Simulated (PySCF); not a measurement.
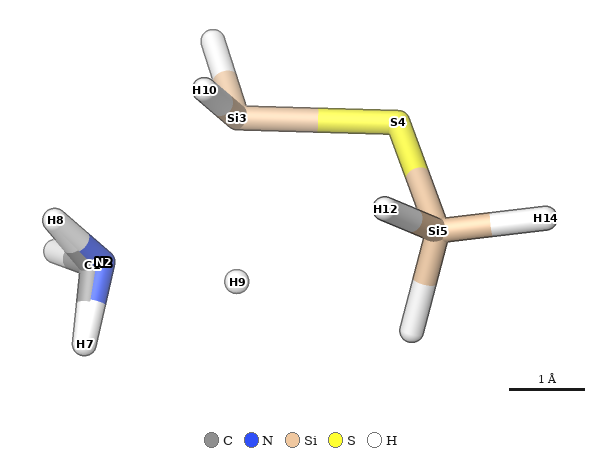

Figure 1. The structure (stick view, seen at a tilt; atoms are numbered from 1 in the order of the input). Sticks are drawn by distance; a stretched bond gets none, so the picture shows separate pieces.

**Run report: CH9NSSi2, spin–spin coupling calculation**

CH9NSSi2, computed with PBE/aug-cc-pVDZ indirect spin-spin coupling, non-relativistic, gas phase (PySCF 2.14.0).

The run did not end well. The geometry comes from this level: GFN2-xTB, altered.

The program's output:
```
final grid: 106152 points
cycle   1  E = -996.9886680155  dE =  2.305e+01  |g| = 1.077e+00  |ddm| = 6.607e+02
cycle   2  E = -996.2232187145  dE =  7.654e-01  |g| = 1.305e+00  |ddm| = 7.444e+01
cycle   3  E = -991.8048928119  dE =  4.418e+00  |g| = 2.941e+00  |ddm| = 1.034e+02
cycle   4  E = -979.4491888408  dE =  1.236e+01  |g| = 5.750e+00  |ddm| = 1.280e+02
cycle   5  E = -883.7962868368  dE =  9.565e+01  |g| = 1.033e+01  |ddm| = 2.778e+02
cycle   6  E = -893.8223058120  dE = -1.003e+01  |g| = 7.713e+00  |ddm| = 5.969e+02
cycle   7  E = -722.8740946645  dE =  1.709e+02  |g| = 2.085e+01  |ddm| = 9.867e+02
cycle   8  E = -842.4040937238  dE = -1.195e+02  |g| = 9.608e+00  |ddm| = 9.209e+02
cycle   9  E = -434.2519108467  dE =  4.082e+02  |g| = 2.921e+01  |ddm| = 1.538e+03
cycle  10  E = -822.2634766533  dE = -3.880e+02  |g| = 9.935e+00  |ddm| = 1.365e+03
[... 73 cycles left out ...]
cycle  84  E = -630.0786836828  dE = -2.125e+02  |g| = 9.561e+00  |ddm| = 1.502e+03
cycle  85  E = -417.5537150625  dE =  2.125e+02  |g| = 3.104e+01  |ddm| = 1.502e+03
cycle  86  E = -630.0786836826  dE = -2.125e+02  |g| = 9.561e+00  |ddm| = 1.502e+03
cycle  87  E = -417.5537150596  dE =  2.125e+02  |g| = 3.104e+01  |ddm| = 1.502e+03
cycle  88  E = -630.0786836826  dE = -2.125e+02  |g| = 9.561e+00  |ddm| = 1.502e+03
cycle  89  E = -417.5537150610  dE =  2.125e+02  |g| = 3.104e+01  |ddm| = 1.502e+03
cycle  90  E = -630.0786836824  dE = -2.125e+02  |g| = 9.561e+00  |ddm| = 1.502e+03
cycle  91  E = -417.5537150596  dE =  2.125e+02  |g| = 3.104e+01  |ddm| = 1.502e+03
cycle  92  E = -630.0786836828  dE = -2.125e+02  |g| = 9.561e+00  |ddm| = 1.502e+03
cycle  93  E = -417.5537150596  dE =  2.125e+02  |g| = 3.104e+01  |ddm| = 1.502e+03
SCF not converged, last energy = -417.5537150596
```

This output came from the following input.

The input:
```
{"job": {"kind": "j", "xc": "PBE", "basis": "aug-cc-pVDZ", "scf": {"diis": false, "max_cycle": 93}}, "charge": 0, "multiplicity": 1}
C     -2.182291    -0.723276     0.523045
N     -2.056843    -0.691177     0.459174
Si    -0.371948     1.205698    -0.306031
S      1.549926     1.077566    -1.260751
Si     2.687425    -0.194290     0.027819
H     -3.032512    -0.648972    -0.162265
H     -2.147283    -1.735839     0.927428
H     -2.344347    -0.025689     1.340838
H     -0.687319    -1.075053    -0.830003
H     -0.230225     1.758110     1.037805
H     -1.108227     2.105656    -1.190399
H      2.546848     0.271159     1.401626
H      2.204422    -1.565071    -0.101409
H      4.042661    -0.048184    -0.474125
```

The first line tells a small driver script what to run in PySCF; the rest is the geometry in Å.

Command:
```bash
OMP_NUM_THREADS=1 python <driver script> task.json out
```

Outcome:

| quantity | value |
| --- | --- |
| outcome | not converged |
| total energy | −417.553715 hartree |
| HOMO | −120.16 eV |
| LUMO | −117.16 eV |
| dipole moment | 677.18 D |
| hardware | 1 CPU thread, shared host |
| wall time | 2.9 min |
| peak memory | 0.57 GiB |

Diagnosis:

Some settings of this run were drawn to be unusual or wrong. The run did not converge. At least one of its steps failed, so the values that rest on that step are not results.

Hardware used: one thread of AMD EPYC 7B13. The machine was shared with other jobs.
